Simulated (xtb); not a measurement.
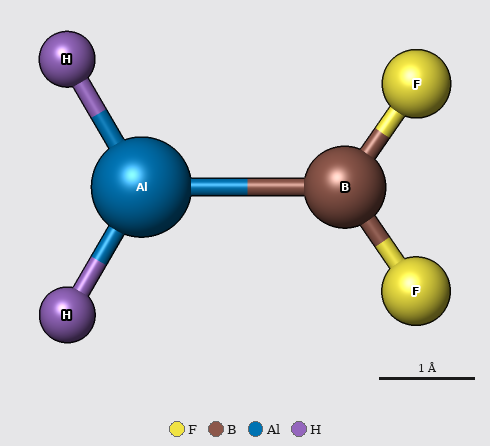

Fig. 1: The structure as given in the input (ball-and-stick view, seen on its broad side). Sticks mark near contacts. Bond lengths as drawn: Al–B 2.14 Å, Al–H 1.56 Å and B–F 1.33 Å.

# Energy and gradient calculation, with input and output: AlBH2F2

- system: AlBH2F2
- method: GFN1-xTB (xtb 6.7.1 later snapshot)

The geometry comes from this level: GFN2-xTB.

## Output
```
* xtb version 6.7.1
   ID    Z sym.   atoms
    1    9 f      1, 3
    2    5 b      2
    3   13 al     4
    4    1 h      5, 6

           -------------------------------------------------
          |                Calculation Setup                |
           -------------------------------------------------

          program call               : xtb struc.tmol --input xcontrol --gfn1 --grad
          coordinate file            : struc.tmol
          omp threads                :                     1

########################################################################
[WARNING] Please study the warnings concerning your input carefully
-1- prog_main_parseArguments: The use of '--gfn1' is discouraged, please use '--gfn 1' next time
########################################################################

           -------------------------------------------------
          |                 G F N 1 - x T B                 |
           -------------------------------------------------

      * Hamiltonian:
        H0-scaling (s, p, d)           1.850000    2.250000    2.000000
        zeta-weighting                 0.000000
      * Dispersion:
        s8                             2.400000
        a1                             0.630000
        a2                             5.000000
        s9                             0.000000
      * Repulsion:
        kExp                           1.500000
        rExp                           1.000000
      * Coulomb:
        alpha                          2.000000
        third order                    atomic
        anisotropic                    false
      * Halogen bond correction:
        rad-scale                      1.300000
        damping                        0.440000

          ...................................................
          :                      SETUP                      :
          :.................................................:
          :  # basis functions                  26          :
          :  # atomic orbitals                  25          :
          :  # shells                           13          :
          :  # electrons                        22          :
          :  # halogen bonds                     0          :
          :  max. iterations                   250          :
          :  Hamiltonian                  GFN1-xTB          :
          :  restarted?                      false          :
          :  GBSA solvation                  false          :
          :  PC potential                    false          :
          :  electronic temp.         1000.0000000     K    :
          :  accuracy                    1.0000000          :
          :  -> integral cutoff          0.2500000E+02      :
          :  -> integral neglect         0.1000000E-07      :
          :  -> SCF convergence          0.1000000E-05 Eh   :
          :  -> wf. convergence          0.2000000E-04 e    :
          :  Broyden damping             0.4000000          :
          :  net charge                          0          :
          :  unpaired electrons                  0          :
          ...................................................

 iter      E             dE          RMSdq      gap      omega  full diag
   1    -14.0563409 -0.140563E+02  0.656E+00    5.15       0.0  T
   2    -14.1635215 -0.107181E+00  0.341E+00    4.46       1.0  T
   3    -14.1645669 -0.104542E-02  0.139E+00    4.34       1.0  T
   4    -14.1646151 -0.481619E-04  0.147E-01    4.37       1.0  T
   5    -14.1646637 -0.485798E-04  0.506E-02    4.35       1.0  T
   6    -14.1646814 -0.177371E-04  0.184E-03    4.37      22.2  T
   7    -14.1646814 -0.181008E-07  0.532E-04    4.37      76.7  T
   8    -14.1646814 -0.162458E-08  0.172E-04    4.37     237.8  T
   9    -14.1646814 -0.179616E-09  0.441E-07    4.36   92556.9  T

   *** convergence criteria satisfied after 9 iterations ***

         #    Occupation            Energy/Eh            Energy/eV
      -------------------------------------------------------------
         1        2.0000           -0.8615779             -23.4447
       ...           ...                  ...                  ...
         5        2.0000           -0.5779979             -15.7281
         6        2.0000           -0.5742079             -15.6250
         7        2.0000           -0.5471551             -14.8888
         8        2.0000           -0.5393615             -14.6768
         9        2.0000           -0.5349496             -14.5567
        10        2.0000           -0.4639412             -12.6245
        11        2.0000           -0.4304330             -11.7127 (HOMO)
        12                         -0.2700225              -7.3477 (LUMO)
        13                         -0.2097379              -5.7073
        14                         -0.1354903              -3.6869
        15                         -0.0940278              -2.5586
        16                         -0.0859090              -2.3377
       ...                                ...                  ...
        25                          1.0370560              28.2197
      -------------------------------------------------------------
                  HL-Gap            0.1604105 Eh            4.3650 eV
             Fermi-level           -0.3502281 Eh           -9.5302 eV

 SCC (total)                   0 d,  0 h,  0 min,  0.004 sec
 SCC setup                      ...        0 min,  0.000 sec (  1.683%)
 Dispersion                     ...        0 min,  0.000 sec (  0.683%)
 classical contributions        ...        0 min,  0.000 sec (  0.130%)
 integral evaluation            ...        0 min,  0.001 sec ( 24.648%)
 iterations                     ...        0 min,  0.001 sec ( 35.374%)
 molecular gradient             ...        0 min,  0.001 sec ( 35.249%)
 printout                       ...        0 min,  0.000 sec (  1.897%)

         :::::::::::::::::::::::::::::::::::::::::::::::::::::
         ::                     SUMMARY                     ::
         :::::::::::::::::::::::::::::::::::::::::::::::::::::
         :: total energy             -14.117320041320 Eh    ::
         :: gradient norm              0.051466641366 Eh/a0 ::
         :: HOMO-LUMO gap              4.364991352987 eV    ::
         ::.................................................::
         :: SCC energy               -14.164681425993 Eh    ::
         :: -> electrostatic           0.038630346494 Eh    ::
         :: repulsion energy           0.048430825294 Eh    ::
         :: dispersion energy         -0.001069440622 Eh    ::
         :: halogen bond corr.         0.000000000000 Eh    ::
         :: add. restraining           0.000000000000 Eh    ::
         :: total charge              -0.000000000000 e     ::
         :::::::::::::::::::::::::::::::::::::::::::::::::::::

           -------------------------------------------------
          |                Property Printout                |
           -------------------------------------------------

    * Orbital Energies and Occupations

         #    Occupation            Energy/Eh            Energy/eV
      -------------------------------------------------------------
         1        2.0000           -0.8615779             -23.4447
         2        2.0000           -0.8553370             -23.2749
         3        2.0000           -0.6189108             -16.8414
         4        2.0000           -0.5802560             -15.7896
         5        2.0000           -0.5779979             -15.7281
         6        2.0000           -0.5742079             -15.6250
         7        2.0000           -0.5471551             -14.8888
         8        2.0000           -0.5393615             -14.6768
         9        2.0000           -0.5349496             -14.5567
        10        2.0000           -0.4639412             -12.6245
        11        2.0000           -0.4304330             -11.7127 (HOMO)
        12                         -0.2700225              -7.3477 (LUMO)
        13                         -0.2097379              -5.7073
        14                         -0.1354903              -3.6869
        15                         -0.0940278              -2.5586
        16                         -0.0859090              -2.3377
        17                         -0.0676722              -1.8415
        18                         -0.0599673              -1.6318
        19                         -0.0510547              -1.3893
        20                          0.0058191               0.1583
        21                          0.1546560               4.2084
        22                          0.2415375               6.5726
       ...                                ...                  ...
        25                          1.0370560              28.2197
      -------------------------------------------------------------
                  HL-Gap            0.1604105 Eh            4.3650 eV
             Fermi-level           -0.3502281 Eh           -9.5302 eV

  Mulliken/CM5 charges         n(s)   n(p)   n(d)
     1     -0.28041 -0.22692   1.793  5.488  0.000
     2      0.49333  0.35960   0.998  1.508  0.000
     3     -0.28052 -0.22705   1.793  5.488  0.000
     4      0.34671  0.21433   1.369  1.132  0.153
     5     -0.13958 -0.05999   1.140  0.000  0.000
     6     -0.13953 -0.05998   1.140  0.000  0.000

Wiberg/Mayer (AO) data.
largest (>0.10) Wiberg bond orders for each atom

 ---------------------------------------------------------------------------
     #   Z sym  total        # sym  WBO       # sym  WBO       # sym  WBO
 ---------------------------------------------------------------------------
     1   9      1.177 --     2      1.017
     2   5      2.963 --     1      1.017     3      1.016     4      0.807
     3   9      1.177 --     2      1.016
     4  13      2.688 --     6      0.852     5      0.852     2      0.807
     5   1      0.979 --     4      0.852
     6   1      0.979 --     4      0.852
 ---------------------------------------------------------------------------

Topologies differ in total number of bonds
Writing topology from bond orders to xtbtopo.mol

 dipole moment from electron density (au)
     X       Y       Z
  -0.1094   0.4282  -0.1414  total (Debye):    1.179

           -------------------------------------------------
          | TOTAL ENERGY              -14.117320041320 Eh   |
          | GRADIENT NORM               0.051466641366 Eh/α |
          | HOMO-LUMO GAP               4.364991352987 eV   |
           -------------------------------------------------

------------------------------------------------------------------------
------------------------------------------------------------------------
 total:
 *  cpu-time:     0 d,  0 h,  0 min,  0.008 sec
 * ratio c/w:     1.000 speedup
 SCF:
 *  cpu-time:     0 d,  0 h,  0 min,  0.004 sec
 * ratio c/w:     1.000 speedup
```

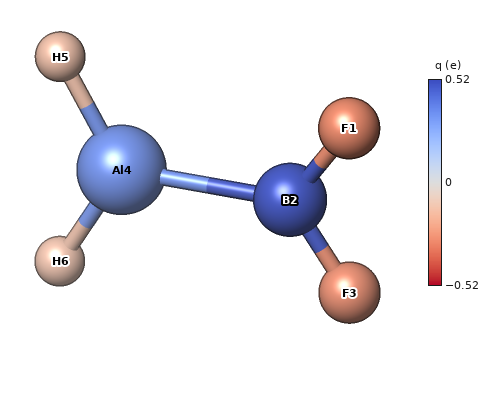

Fig. 2: Mulliken charges, as the colour of each atom (ball-and-stick view, seen at a tilt; atoms are numbered from 1 in the order of the input). By element: F −0.28, B +0.49, Al +0.35 and H −0.14 e.

This output came from the following input.

## Input file (struc.tmol)
```
$coord
      2.645181937467     -3.047277862265      0.069655304954  f
      0.498226292758     -1.879464911769      0.624025360874  b
     -0.968144488168     -3.332607609823      2.045515146340  f
     -0.484450189309      1.845884478534     -0.611931113676  al
      1.357333583535      3.372140680350     -2.324419825073  h
     -3.048128239021      3.041325224973      0.197136229321  h
$end
```

## File xcontrol
```
$scc
   temp=1000
$end
```

Run as:
```bash
xtb struc.tmol --input xcontrol --gfn1 --grad | tee run.log
```

## Summary

| quantity | value |
| --- | --- |
| outcome | converged |
| electrons treated | 22 |
| total energy | −14.117320 hartree |
| dispersion energy | −0.001069 hartree |
| basis functions | 26 |
| largest force | 1.970 eV/Å |
| HOMO | −11.71 eV |
| LUMO | −7.35 eV |
| dipole moment | 1.18 D |
| hardware | 1 thread of Arm Neoverse V1, 24 GiB of memory available, shared host |
| peak memory | 0.077 GiB |

## Remarks

Settings noted for this run: method = gfn1-xtb; task = gradient; x = {"etemp": 1000}.
